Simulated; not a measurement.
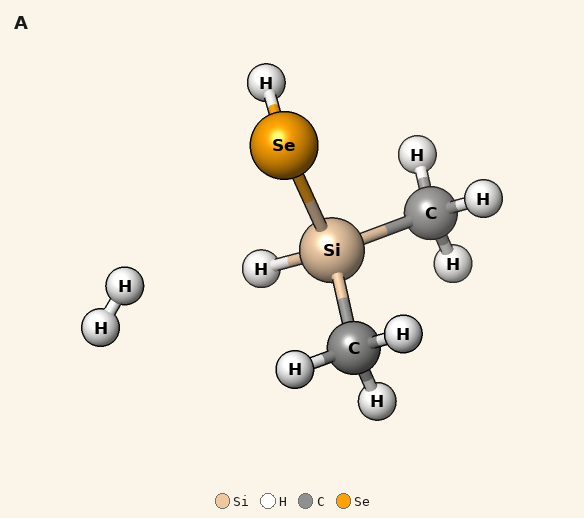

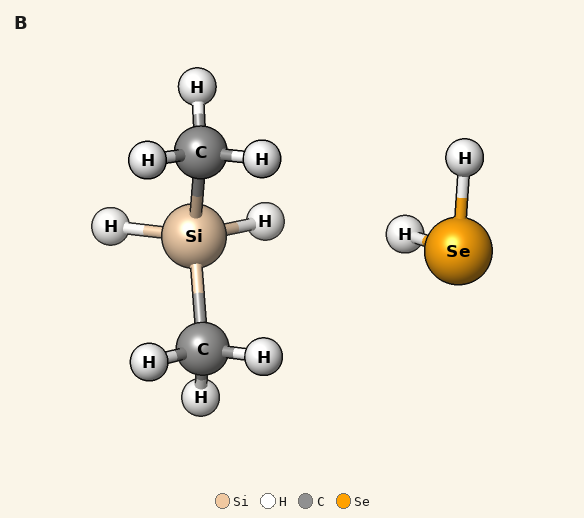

2 stationary structures of one formula. Geometries: PBE0-D4/def2-TZVP. Electronic energies: PBE0-D4/def2-TZVP, without zero-point energy. Each is one conformer, not always the lowest.

Which structure is the most stable?

A is lowest (a minimum); B lies 46.5 kJ/mol above it (a minimum).

Time and hardware: of two timed runs behind this (PBE0-D4/def2-TZVP vibrational analysis), the shorter took 74 s of wall time and the longer 4.7 min, on 8 threads of Intel Xeon 6975P-C or Intel Xeon at 2.5 GHz. Shared hosts; development build.
